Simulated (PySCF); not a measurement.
## Electronic structure of C$_{4}$H$_{8}$Se (SMILES C[Se]C1CC1) in real space

The calculation's input:

```
{"job": {"kind": "uv", "xc": "PBE0", "basis": "def2-SVPD", "nstates": 6, "ntriplets": 2}, "charge": 0, "multiplicity": 1}
C      2.301016    -0.259301    -0.106637
Se     0.952033    -0.497087     1.288798
C     -0.455988     0.501523     0.399403
C     -1.879649     0.080326     0.577026
C     -1.197716    -0.131212    -0.736597
H      2.498385     0.802283    -0.234290
H      1.933764    -0.692639    -1.033538
H      3.202716    -0.771004     0.217495
H     -0.232994     1.561179     0.350880
H     -2.076671    -0.789763     1.186258
H     -2.632767     0.850272     0.658393
H     -1.475285     0.490254    -1.575333
H     -0.941232    -1.144344    -1.009588
```

Command:

```sh
OMP_NUM_THREADS=1 python probes_run.py task.json out
```

Geometry: GFN2-xTB.

Level of theory: PySCF, PBE0/def2-SVPD, SCF density, gas phase.

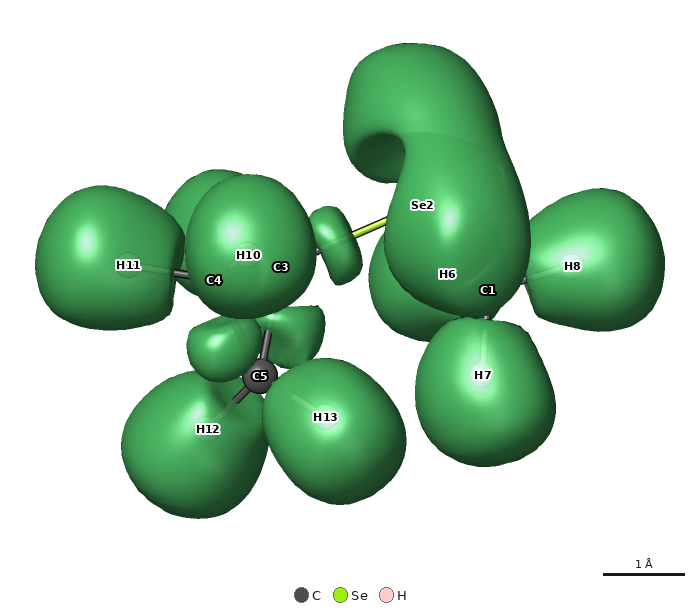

Figure 1. Isosurface of the electron localisation function at 0.75 (green), seen at a tilt. Core shells and regions of very low density are left out.

Question: Describe the localisation domains.

Answer: At this value the surface marks out three regions between bonded C–C atoms (shared pairs), two regions between bonded C–Se atoms (shared pairs), eight regions around hydrogen nuclei and one region wrapped around Se (its valence shell).


C–C (1.50 Å): the ELF peaks at about 0.90 between the atoms; a shared electron pair. C–Se (1.94 Å): the ELF peaks at about 0.90 between the atoms (a shared electron pair).

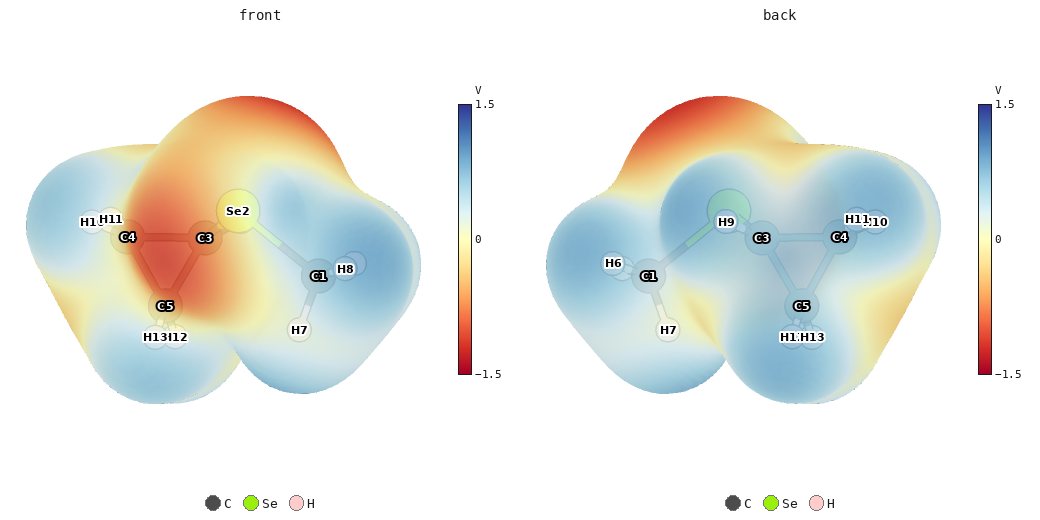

Figure 2. The electrostatic potential painted on the density surface at 0.002 e/bohr³, seen from the front and from behind; red is negative and blue positive.

Question: Describe the electrostatic potential map.

Answer: The most negative region (about −1.1 V) lies over Se2, the most positive (about +0.9 V) over the H atoms.

Question: What dipole moment does the calculation give?

Answer: Its dipole moment is 1.64 D.

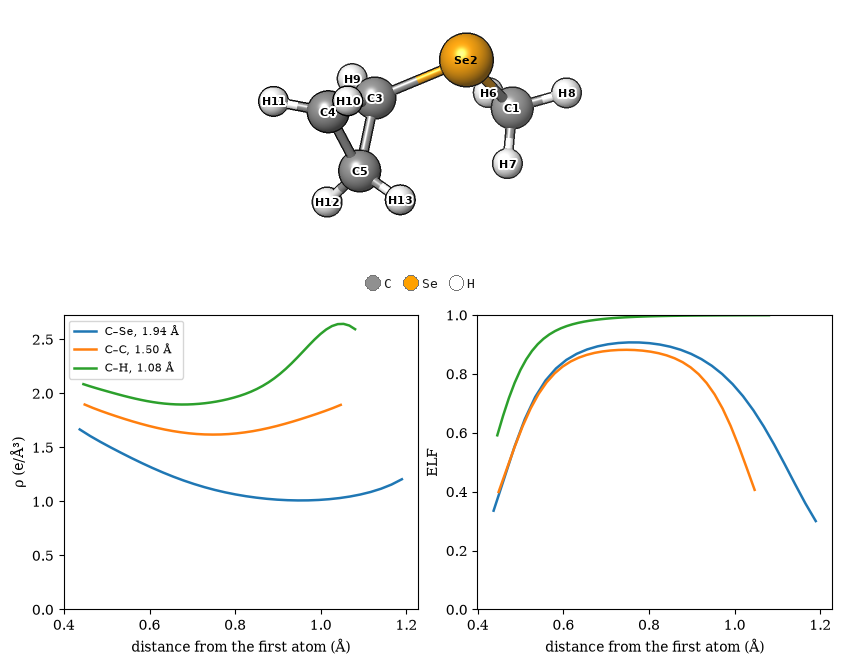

Figure 3. Total electron density and ELF along straight lines between neighbouring atoms. The curves leave out the atomic cores. The structure is drawn too.

Question: What can be read from the curves?

Answer: C–Se (1.94 Å): ρ at the midpoint is about 1 e/Å³; the ELF peaks at about 0.90 between the atoms, as expected for a shared electron pair.
C–C (1.50 Å): ρ is about 1.6 e/Å³ halfway; the ELF peaks at about 0.90 between the atoms; a covalent bond.
C–H (1.08 Å): the density is about 2 e/Å³ at the midpoint; the ELF climbs to about 1 towards the hydrogen, as it does in any bond to H; a covalent bond by its length.

The TDDFT PBE0/def2-SVPD run behind this (13 atoms in its input) took 63 s of wall time on one thread (processor not recorded).
